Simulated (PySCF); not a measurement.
# Run report: C$_{4}$H$_{3}$O$_{2}$S (charge −1), NMR shielding calculation

System: C$_{4}$H$_{3}$O$_{2}$S, charge −1, SMILES [O-]c1sccc1O.
Method: GIAO PBE0/pcSseg-1 NMR shielding, non-relativistic, gas phase (PySCF 2.14.0).

The geometry comes from this level: GFN2-xTB. It belongs to a series of runs on one base structure; here: PBE0/pcSseg-1; level_shift 0.1; conv 1e-07. Figures and captions count atoms from 1; the log counts them from 0 in places.

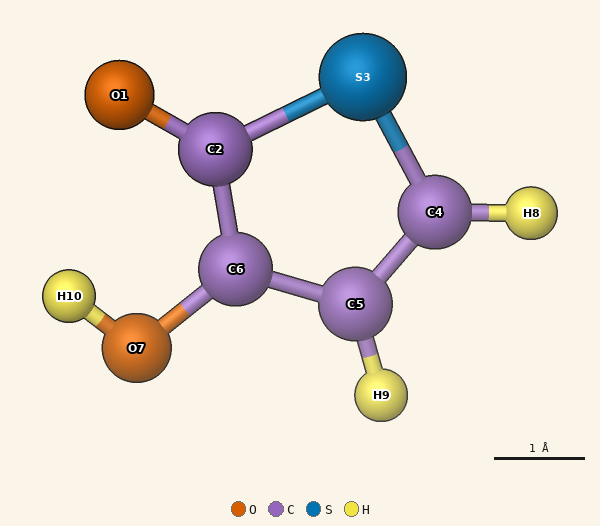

Figure 1. The structure as given in the input (ball-and-stick view, seen at a tilt; atoms are numbered from 1 in the order of the input). Bond lengths as drawn: C–C 1.36 to 1.40 Å, C–H 1.07 to 1.08 Å, C–O 1.24 to 1.41 Å, C–S 1.74 to 1.83 Å and H–O 0.97 Å.

### Input file
```
{"job": {"kind": "nmr", "xc": "PBE0", "basis": "pcSseg-1", "pop": true, "scf": {"level_shift": 0.1, "conv": 1e-07}}, "charge": -1, "multiplicity": 1}
O     -1.765469     1.702001     0.140356
C     -0.724042     1.024848     0.082677
S      0.954654     1.746601     0.136052
C      1.691951     0.171333     0.006418
C      0.761880    -0.816704    -0.071043
C     -0.556232    -0.344143    -0.028083
O     -1.695406    -1.171466    -0.091913
H      2.761742     0.096991    -0.004774
H      1.005009    -1.864386    -0.156621
H     -2.425203    -0.540420    -0.035596
```

The first line tells a small driver script what to run in PySCF; the rest is the geometry in Å.

Launched with:
```bash
OMP_NUM_THREADS=1 python <driver script> task.json out
```

### Output
```
final grid: 95112 points
cycle   1  E = -702.1758970396  dE =  1.367e+00  |g| = 9.777e-01  |ddm| = 3.286e+00
cycle   2  E = -701.8899881786  dE =  2.859e-01  |g| = 1.591e+00  |ddm| = 2.832e+00
cycle   3  E = -702.3578459935  dE = -4.679e-01  |g| = 2.024e-01  |ddm| = 1.753e+00
cycle   4  E = -702.3661825821  dE = -8.337e-03  |g| = 5.744e-02  |ddm| = 2.610e-01
cycle   5  E = -702.3667690781  dE = -5.865e-04  |g| = 1.882e-02  |ddm| = 6.866e-02
cycle   6  E = -702.3668420159  dE = -7.294e-05  |g| = 5.355e-03  |ddm| = 2.250e-02
cycle   7  E = -702.3668478170  dE = -5.801e-06  |g| = 2.227e-03  |ddm| = 8.464e-03
cycle   8  E = -702.3668489483  dE = -1.131e-06  |g| = 6.611e-04  |ddm| = 3.182e-03
cycle   9  E = -702.3668490635  dE = -1.152e-07  |g| = 1.528e-04  |ddm| = 1.317e-03
cycle  10  E = -702.3668490729  dE = -9.468e-09  |g| = 9.626e-05  |ddm| = 3.692e-04
level shift removed, Fock matrix diagonalised once more
converged SCF energy = -702.3668490729

GIAO shielding tensors (ppm)
atom      isotropic    diamagn.    paramagn.     s11        s22        s33       span
  0 O       57.349     399.214    -341.865   -188.496     29.393    331.150    519.646
  1 C       12.472     249.840    -237.368    -42.601     35.149     44.869     87.470
  2 S      351.904    1056.214    -704.310    157.701    427.872    470.141    312.440
  3 C      106.284     257.445    -151.162     27.640    136.581    154.629    126.989
  4 C       69.084     248.976    -179.893    -11.201     64.766    153.687    164.888
  5 C       57.555     252.256    -194.702     20.103     44.522    108.038     87.935
  6 O      283.308     389.818    -106.510    236.556    300.898    312.471     75.915
  7 H       27.738      32.051      -4.313     24.090     27.041     32.085      7.995
  8 H       25.514      30.838      -5.324     23.736     25.066     27.740      4.004
  9 H       29.032      33.059      -4.026     18.288     29.700     39.109     20.820
```

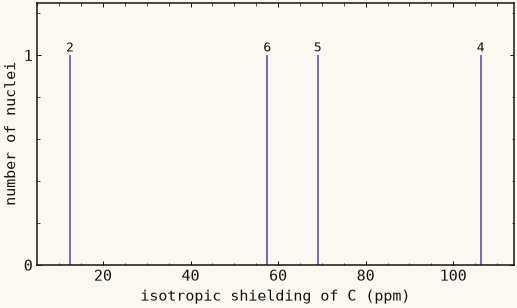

Figure 2. Isotropic shieldings of the carbon nuclei in this fixed geometry, labelled by atom number; shielding grows to the right, so chemical shift grows to the left. The least shielded is C2 (12.5 ppm), the most shielded C4 (106.3 ppm).

### Results in brief

| quantity | value |
| --- | --- |
| outcome | converged |
| total energy | −702.366849 hartree |
| HOMO | 0.26 eV |
| LUMO | 5.22 eV |
| isotropic shielding, O | 57.3 to 283.3 ppm |
| isotropic shielding, C | 12.5 to 106.3 ppm |
| isotropic shielding, S | 351.9 ppm |
| isotropic shielding, H | 25.5 to 29.0 ppm |
| hardware | 1 CPU thread, shared host |
| wall time | 24 s |
| peak memory | 0.84 GiB |

Settings chosen away from the usual ones: PBE0/pcSseg-1; level_shift 0.1; conv 1e-07. The highest filled orbital lies above zero: either the extra electron isn't bound at this level, or the self-interaction error of the functional lifts the level.

Hardware used: one thread of Arm Neoverse N1. The machine was shared with other jobs.
